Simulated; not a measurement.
## Single-point calculation, with input and output: GdNi

The run: single-point calculation of GdNi (Cmcm, 4 atoms in the cell). Method and program: DFT, PBE, plane waves, PAW, spin-polarised.

The structure was built on a prototype by a generator; it need not be a known phase. Figures and captions count atoms from 1; the log counts them from 0 in places.

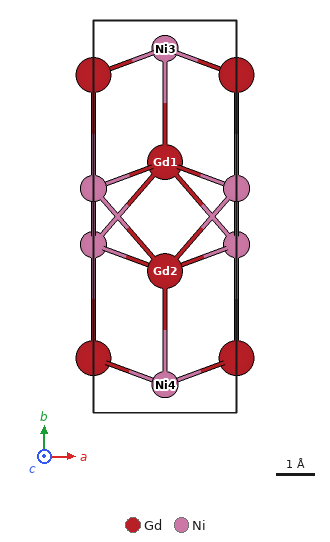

Fig. 1: The structure as given in the input (ball-and-stick view of the cell 2 times as large as that of the calculation, set on its symmetry axes, along the c axis; atoms are numbered from 1 in the order of the input). An atom can appear more than once, as a periodic image. Near neighbours in the periodic cell (some may lie outside the picture): Gd has 7 Ni at 2.89 to 3.00 Å; Ni has 7 Gd at 2.89 to 3.00 Å and 2 Ni at 2.58 Å.

## The input
```yaml
crystal:
  lattice:
    - [1.8898917043, -5.1803232488, 0.0]
    - [1.8898917043, 5.1803232488, 0.0]
    - [0.0, 0.0, 4.2208353654]
  atoms:
    - { symbol: Gd, position: [0.8609655004, 0.1390344996, 0.25], spin: 7.73 }
    - { symbol: Gd, position: [0.1390344996, 0.8609655004, 0.75], spin: 7.73 }
    - { symbol: Ni, position: [0.5715153142, 0.4284846858, 0.25] }
    - { symbol: Ni, position: [0.4284846858, 0.5715153142, 0.75] }
basis:
  ecutwfc: 420
kpoints:
  mp_grid: { grid: [8, 8, 8] }
hamiltonian:
  xc: pbe
scf:
  occupations: { method: gaussian, width: 0.05 }
  lower_state_search: "off"
  eigensolver: { kind: davidson }
output:
  forces: true
  eigenvalues: true
  stress: true
magnetization:
  spin_polarized: true
```

Launched with:
```bash
dft run input.yaml --threads 8 --pin off --max-ram 14336MiB --backend cpu --events-out ev --progress --plain --runs-dir out
```

## What the program printed
```
Engine: dft, aarch64-unknown-linux-gnu
Pseudopotentials: kind: paw
Pseudopotential: Gd, paw, valence charge 18, recommended cutoff 420 eV (normal), Gd.paw
Pseudopotential: Ni, paw, valence charge 18, recommended cutoff 420 eV (normal), Ni.paw
Functional definition: PBE
  parameter kappa = 0.804
  parameter beta = 0.06672455060314922
  exchange = pbe_x(kappa = kappa, mu = beta*pi^2/3)
  correlation = pbe_c(beta = beta)
Crystal: 4 atoms, lattice volume = 82.646 Å³
Basis set: ecut = 420 eV, 1637 PW (Γ), exchange–correlation on 80×80×60 points (8 copies of the dense FFT grid, shifted against one another)
Bands: 53, of which v1, the nominal top of the filled ones, is band 36 counted from 1 (35 counted from 0)
Symmetry: 8 space group operations
Space group: Cmcm (ITA 63), of the structure as read, at distance tolerance 4.4e-5 Å
Magnetic group: BNS 63.457 (UNI 555), of the structure as read, at distance tolerance 4.4e-5 Å
k-points: 105 of 512
Non-local potential: Gd, projectors of the file, l = 0: 3, l = 1: 2, l = 2: 2, l = 3: 3
Non-local potential: Ni, projectors of the file, l = 0: 3, l = 1: 2, l = 2: 3, l = 3: 1
PAW form: soft (Blöchl's): semilocal exchange-correlation on the pseudo side does not see the compensation charge
PAW one-centre angular grid: Gd, 590 points (default); XC on 64 Gauss nodes
PAW one-centre angular grid: Ni, 590 points (default); XC on 64 Gauss nodes
Initial density: superposition of atomic densities (chi_scale 0.1, normalization cell)
Starting moments: Σ|m| = 15.46 μB on 2 of 4 sites
Initial wavefunctions: pseudopotential atomic-orbital guess
Functional: x = pbe(κ = 0.804, μ = 0.2195149727645171), c = pbe(β = 0.06672455060314922)
iter 1 solved again at ethr=4.92e-2 eV; its pass at ethr=1.00e-1 eV (dr2=3.55e1 eV) is discarded
SCF iter   1: F=—  HF=-30344.695000 eV  |F-HF|=—  |Δ(HF+E_count)|=         —  Δρ=2.64e-1 (↑1.98e-1 ↓2.64e-1)  dr2=3.60e1  dr2_m=3.40e1  M=15.155 μB ∫|m|=15.342 μB  β_m=1.00  ethr=4.92e-2  ⟨swp⟩=2.0  Hψ=49925  notcnv=0
preconditioner: auto → Kerker (q_TF=auto, 2.666 Å⁻¹)  [metal: Δε(μ)=0.003 eV  Ē_g=9.736 eV  σ=0.050 eV  W_gap=0.03  n_scr=26 (ndim 8)  ℏωp=29.5 eV  f_vac=0.000  D(μ)=2.37/eV (n_scr^D=12)]
spin=Collinear: Kerker preconditioning applied to the charge; magnetization (m = ρ↑ − ρ↓) channel mixes plain (no charge-response kernel on spin).
iter 2 solved again at ethr=4.91e-3 eV; its pass at ethr=4.92e-2 eV (dr2=3.54e0 eV) is discarded
SCF iter   2: F=—  HF=-30336.238964 eV  |F-HF|=—  |Δ(HF+E_count)|=    8.46e0  Δρ=5.19e-2 (↑5.00e-2 ↓5.19e-2)  dr2=3.88e0  dr2_m=2.25e-1  M=14.641 μB ∫|m|=14.879 μB  β_m=0.30  ethr=4.91e-3  ⟨swp⟩=3.1  Hψ=48191  notcnv=0  defer=16
SCF iter   3: F=—  HF=-30341.455103 eV  |F-HF|=—  |Δ(HF+E_count)|=    5.22e0  Δρ=3.86e-2 (↑2.79e-2 ↓3.86e-2)  dr2=5.72e0  dr2_m=2.02e-1  M=14.656 μB ∫|m|=14.898 μB  β_m=1.00  ethr=4.91e-3  ⟨swp⟩=3.1  Hψ=24883  notcnv=0  defer=19
SCF iter   4: F=—  HF=-30342.728469 eV  |F-HF|=—  |Δ(HF+E_count)|=    1.27e0  Δρ=4.03e-2 (↑3.18e-2 ↓4.03e-2)  dr2=2.73e0  dr2_m=5.28e-2  M=14.412 μB ∫|m|=14.527 μB  β_m=0.30  ethr=4.91e-3  ⟨swp⟩=4.1  Hψ=25218  notcnv=0  defer=49
SCF iter   5: F=—  HF=-30344.195281 eV  |F-HF|=—  |Δ(HF+E_count)|=    1.47e0  Δρ=7.44e-3 (↑6.87e-3 ↓7.44e-3)  dr2=1.74e-1  dr2_m=1.57e-2  M=14.526 μB ∫|m|=14.701 μB  β_m=1.00  ethr=3.79e-3  ⟨swp⟩=2.9  Hψ=22733  notcnv=0  defer=8
SCF iter   6: F=—  HF=-30345.251931 eV  |F-HF|=—  |Δ(HF+E_count)|=    1.06e0  Δρ=5.92e-2 (↑4.19e-2 ↓5.92e-2)  dr2=8.68e0  dr2_m=1.66e-1  M=14.133 μB ∫|m|=14.177 μB  β_m=0.30  ethr=2.42e-4  ⟨swp⟩=4.5  Hψ=34527  notcnv=0  defer=16
SCF iter   7: F=—  HF=-30345.373987 eV  |F-HF|=—  |Δ(HF+E_count)|=   1.22e-1  Δρ=3.06e-2 (↑2.63e-2 ↓3.06e-2)  dr2=2.46e0  dr2_m=6.59e-2  M=14.498 μB ∫|m|=14.640 μB  β_m=1.00  ethr=2.42e-4  ⟨swp⟩=4.6  Hψ=38207  notcnv=0  defer=3
SCF iter   8: F=—  HF=-30345.302840 eV  |F-HF|=—  |Δ(HF+E_count)|=   7.11e-2  Δρ=4.40e-3 (↑4.40e-3 ↓2.11e-3)  dr2=1.90e-2  dr2_m=2.67e-3  M=14.474 μB ∫|m|=14.608 μB  β_m=0.30  ethr=2.42e-4  ⟨swp⟩=4.3  Hψ=29172  notcnv=0  defer=8
SCF iter   9: F=—  HF=-30345.419649 eV  |F-HF|=—  |Δ(HF+E_count)|=   1.17e-1  Δρ=4.37e-3 (↑4.37e-3 ↓3.50e-3)  dr2=3.89e-2  dr2_m=9.50e-4  M=14.472 μB ∫|m|=14.607 μB  β_m=0.30  ethr=2.64e-5  ⟨swp⟩=3.3  Hψ=24359  notcnv=0  defer=2
Mixer restart at iter 9: flushing history
spin-set hold released at iteration 9 (site moments contracting): the magnetisation degrees of freedom join the quasi-Newton model from the next iteration; the mixer history was flushed
SCF iter  10: F=—  HF=-30345.478882 eV  |F-HF|=—  |Δ(HF+E_count)|=   5.92e-2  Δρ=1.84e-3 (↑1.84e-3 ↓1.54e-3)  dr2=3.38e-3  dr2_m=9.74e-4  M=14.467 μB ∫|m|=14.601 μB  β_m=0.57  ethr=2.64e-5  ⟨swp⟩=3.0  Hψ=26007  notcnv=0
SCF iter  11: F=—  HF=-30345.599814 eV  |F-HF|=—  |Δ(HF+E_count)|=   1.21e-1  Δρ=1.88e-2 (↑1.80e-2 ↓1.88e-2)  dr2=8.83e-1  dr2_m=9.28e-4  M=14.490 μB ∫|m|=14.634 μB  β_m=0.28  ethr=4.70e-6  ⟨swp⟩=5.0  Hψ=37409  notcnv=0  recentre
SCF iter  12: F=—  HF=-30345.532385 eV  |F-HF|=—  |Δ(HF+E_count)|=   6.74e-2  Δρ=8.90e-4 (↑8.90e-4 ↓6.64e-4)  dr2=1.66e-3  dr2_m=7.25e-5  M=14.477 μB ∫|m|=14.622 μB  β_m=0.40  ethr=4.70e-6  ⟨swp⟩=5.0  Hψ=35156  notcnv=0
SCF iter  13: F=—  HF=-30345.537113 eV  |F-HF|=—  |Δ(HF+E_count)|=   4.73e-3  Δρ=4.03e-4 (↑3.92e-4 ↓4.03e-4)  dr2=3.50e-4  dr2_m=3.04e-5  M=14.478 μB ∫|m|=14.626 μB  β_m=0.62  ethr=2.31e-6  ⟨swp⟩=3.0  Hψ=22187  notcnv=0
SCF iter  14: F=—  HF=-30345.537061 eV  |F-HF|=—  |Δ(HF+E_count)|=   5.16e-5  Δρ=6.23e-4 (↑6.23e-4 ↓4.97e-4)  dr2=8.31e-4  dr2_m=1.09e-5  M=14.477 μB ∫|m|=14.629 μB  β_m=0.69  ethr=4.87e-7  ⟨swp⟩=3.3  Hψ=23346  notcnv=0
SCF iter  15: F=—  HF=-30345.537017 eV  |F-HF|=—  |Δ(HF+E_count)|=   4.45e-5  Δρ=1.44e-4 (↑1.44e-4 ↓1.14e-4)  dr2=4.13e-5  dr2_m=2.10e-6  M=14.477 μB ∫|m|=14.628 μB  β_m=0.85  ethr=4.87e-7  ⟨swp⟩=2.0  Hψ=18733  notcnv=0
SCF iter  16: F=—  HF=-30345.537022 eV  |F-HF|=—  |Δ(HF+E_count)|=   5.78e-6  Δρ=1.03e-4 (↑9.28e-5 ↓1.03e-4)  dr2=2.38e-5  dr2_m=3.20e-8  M=14.477 μB ∫|m|=14.629 μB  β_m=0.92  ethr=5.74e-8  ⟨swp⟩=3.5  Hψ=21771  notcnv=0
SCF iter  17: F=—  HF=-30345.537022 eV  |F-HF|=—  |Δ(HF+E_count)|=   8.58e-7  Δρ=3.72e-5 (↑2.73e-5 ↓3.72e-5)  dr2=2.57e-6  dr2_m=2.23e-8  M=14.477 μB ∫|m|=14.629 μB  β_m=0.80  ethr=3.30e-8  ⟨swp⟩=2.0  Hψ=18727  notcnv=0
SCF iter  18: F=—  HF=-30345.537021 eV  |F-HF|=—  |Δ(HF+E_count)|=   1.38e-7  Δρ=1.70e-5 (↑1.70e-5 ↓1.12e-5)  dr2=5.33e-7  dr2_m=1.21e-8  M=14.477 μB ∫|m|=14.629 μB  β_m=0.90  ethr=3.56e-9  ⟨swp⟩=3.6  Hψ=21801  notcnv=0
SCF iter  19: F=—  HF=-30345.537021 eV  |F-HF|=—  |Δ(HF+E_count)|=   1.23e-8  Δρ=9.05e-6 (↑9.05e-6 ↓3.97e-6)  dr2=1.02e-7  dr2_m=5.78e-9  M=14.477 μB ∫|m|=14.629 μB  β_m=0.95  ethr=7.41e-10  ⟨swp⟩=3.7  Hψ=20144  notcnv=0
SCF iter  20: F=-30345.537021 eV  HF=-30345.537021 eV  |F-HF|=4.63e-8  |Δ(HF+E_count)|=   7.12e-9  Δρ=5.33e-6 (↑3.34e-6 ↓5.33e-6)  dr2=4.90e-8  dr2_m=8.87e-10  M=14.477 μB ∫|m|=14.629 μB  ethr=1.41e-10  ⟨swp⟩=3.9  Hψ=22204  notcnv=0
SCF 1 converged in 20 iterations: F = -30345.537021 eV  dr2 = 4.90e-8
  Residual-converged pass: ⟨swp⟩=3.4  Hψ=24317  notcnv=0  max |occ|·‖R‖ = 6.7e-6 eV (tolerance 6.7e-6 eV)  dr2=5.13e-8  dr2_m=7.54e-10  dr2_onsite=1.20e-8  max |Δocc| = 1.2e-8
  greatest PAW one-centre occupation: 1.001 electrons in one spin orbital (limit 2), on the Ni atom at site 3 (counted from 0), in its partial waves of l = 1
```

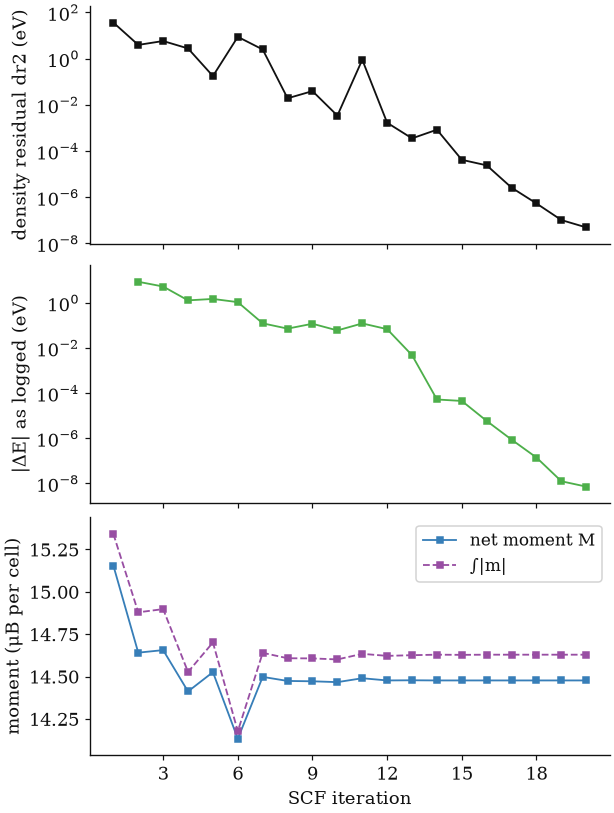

Fig. 2: Convergence of the self-consistent field: density residual dr2, size of the energy change and magnetic moment against the SCF iteration. The residual falls unevenly and jumps up by a factor of two or more 4 times on the way down. The net moment goes from 15.2 to 14.5 μB per cell.

```
SCF converged after 20 iterations
Magnetization: 14.4770 μB (43.2385 up, 28.7615 down)
Absolute magnetization: 14.6297 μB (∫|ρ↑−ρ↓|, with the PAW one-centre terms)
Spin contamination: 0.0547 ħ² per cell (⟨S²⟩ above its minimum at these occupations)
Per-site moments (μB) at R_I (Å): [(6.99727449961331, 1.1905708357544795), (6.99727449961331, 1.1905708357544795), (-0.026419809031412493, 1.063727060795738), (-0.026419809031412184, 1.063727060795738)]
Free energy (F): -30345.537021 eV
Harris-Foulkes:  -30345.537021 eV  (|F-HF|=4.63e-8)
Internal energy: -30345.533564 eV  (E = F + TS)
E sigma→0 (E₀):  -30345.535293 eV
Entropy (-TS):   -0.003458 eV (-0.864 meV/atom)
Fermi energy:    14.615330 eV
--- Per-component energies (eV) ---
  E_band       = -657.510210
  E_kinetic    = 1376.180835
  E_local      = -12546.391206  (includes V_loc(G=0)·N_el)
  E_nonlocal   = 1854.438825
  E_hartree    = 5326.889411
  E_xc         = -636.256041
  E_vxc        = -724.607952  (∫ρ·V_xc dr)
  E_paw        = -16164.717528  (= ΣΔE_a)
  E_vpaw       = -1270.886256  (= ΣTr[D̂ρ^β])
  E_aug_tail   = 0.001017  (compensation charges beyond the density's cutoff)
  E_ewald      = -9555.678878
  E_smearing   = -0.003458  (= −TS)
  E_closure    = 0.000000  (closes the sum)
  Σ components = -30345.537021   (vs F -30345.537021, Δ=0.00e0)
--- Forces (eV/Å), atoms counted from 1 ---
  atom   1  Gd    -0.00000000    -0.00208775    -0.00000000
  atom   2  Gd     0.00000000     0.00208775     0.00000000
  atom   3  Ni     0.00000000     0.00020960    -0.00000000
  atom   4  Ni    -0.00000000    -0.00020960     0.00000000
  max |Σ_I F_I| component: 5.42e-20 eV/Å
--- Stress (GPa, compression-positive) ---
       -0.017933      -0.000000       0.000000
       -0.000000       0.001621      -0.000000
        0.000000      -0.000000       0.035833
  P = ⅓ Tr σ = 0.0065 GPa (0.065 kbar)
--- Band table (eV; the first three rows and the last of 210) ---
  k-point 0 ↑: bands = ["-88.2798", "-88.2729", "-48.7048", "-48.6992", "-48.6803", "-48.6780", "-48.6730", "-48.6544", "-30.2450", "-30.1843", "-7.9488", "-7.7779", "-7.5802", "-7.4918", "-7.4822", "-7.4616", "8.2555", "10.1915", "10.2009", "10.2097", "10.2199", "10.2320", "10.2399", "10.2490", "10.2588", "10.2758", "10.2824", "10.2894", "10.2946", "10.2986", "10.3091", "11.3167", "11.7478", "12.0390", "12.1217", "12.4199", "12.8668", "13.1899", "13.2840", "13.2898", "13.4038", "13.5581", "15.4536", "15.5515", "15.5690", "16.4157", "16.6560", "16.9414", "17.7567", "18.2003", "18.9965", "19.3942", "19.8645"]
  k-point 1 ↑: bands = ["-88.2796", "-88.2732", "-48.7052", "-48.6998", "-48.6800", "-48.6765", "-48.6733", "-48.6550", "-30.2423", "-30.1862", "-7.9299", "-7.7811", "-7.5764", "-7.5084", "-7.4947", "-7.4792", "8.4402", "10.1977", "10.1991", "10.2019", "10.2200", "10.2360", "10.2420", "10.2460", "10.2606", "10.2741", "10.2900", "10.2932", "10.2945", "10.3017", "10.3027", "11.3711", "11.6804", "12.1102", "12.3442", "12.4510", "12.7980", "13.1071", "13.2668", "13.3151", "13.4360", "13.5589", "15.1913", "15.5461", "15.5860", "16.2171", "16.3346", "16.8390", "17.6120", "18.6670", "18.9954", "19.3134", "20.0465"]
  k-point 2 ↑: bands = ["-88.2788", "-88.2739", "-48.7058", "-48.7013", "-48.6792", "-48.6741", "-48.6727", "-48.6567", "-30.2347", "-30.1918", "-7.8764", "-7.7840", "-7.5758", "-7.5657", "-7.5300", "-7.5032", "8.9650", "10.1928", "10.1953", "10.2164", "10.2209", "10.2336", "10.2343", "10.2641", "10.2647", "10.2719", "10.2827", "10.2892", "10.2911", "10.3131", "10.3144", "11.4307", "11.6798", "12.2818", "12.5444", "12.7100", "12.7256", "12.7258", "13.2141", "13.5051", "13.5334", "13.6169", "14.5169", "15.4440", "15.5966", "15.6391", "16.0776", "16.5059", "17.6210", "18.9456", "19.2884", "19.3522", "20.4956"]
  k-point 104 ↓: bands = ["-88.3220", "-88.3220", "-48.7545", "-48.7545", "-48.7138", "-48.7138", "-48.7113", "-48.7113", "-27.1143", "-27.1143", "-5.7925", "-5.7925", "-5.2399", "-5.2399", "-5.1478", "-5.1478", "11.6200", "11.6200", "12.2957", "12.2957", "12.5156", "12.5156", "12.5719", "12.5719", "13.0624", "13.0624", "13.2694", "13.2694", "14.2992", "14.2992", "15.3871", "15.3871", "15.3898", "15.3898", "15.4671", "15.4671", "15.4707", "15.4707", "15.5420", "15.5420", "15.6187", "15.6187", "15.6201", "15.6201", "17.1664", "17.1664", "17.4522", "17.4522", "19.0602", "19.0602", "19.2068", "19.2068", "20.8235"]
```

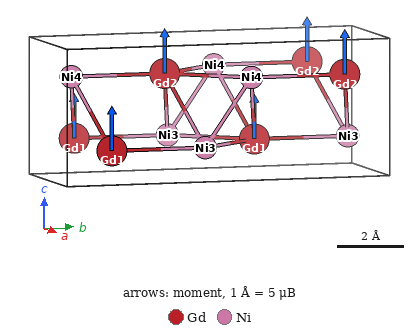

Fig. 3: Magnetic moments of the sites as blue arrows (ball-and-stick view of the cell 2 times as large as that of the calculation, set on its symmetry axes, seen slightly off an axis; atoms are numbered from 1 in the order of the input); small moments hardly show. The run is collinear, so the axis drawn is arbitrary. Site moments: Gd1, Gd2 (7.00 μB). They are counted near the atoms and needn't add up to the moment of the cell.

## Results in brief

- outcome: converged
- space group (tolerance 0.01 Å): Cmcm (63)
- electrons treated: 72
- free energy: −30345.5370 eV
- Fermi energy: 14.615 eV
- gap on the k-point mesh: none (metallic)
- net moment of the cell: 14.48 μB
- integrated absolute moment: 14.63 μB
- pressure: 0.01 GPa
- largest force (length of the vector): 0.002 eV/Å
- hardware: 8 threads of Arm Neoverse V1, 24 GiB of memory available, shared host
- wall time: 23 s (CPU time 2.9 min)
- peak memory: 0.85 GiB

## Notes

Settings chosen away from the usual ones: scf.eigensolver.kind set to davidson.
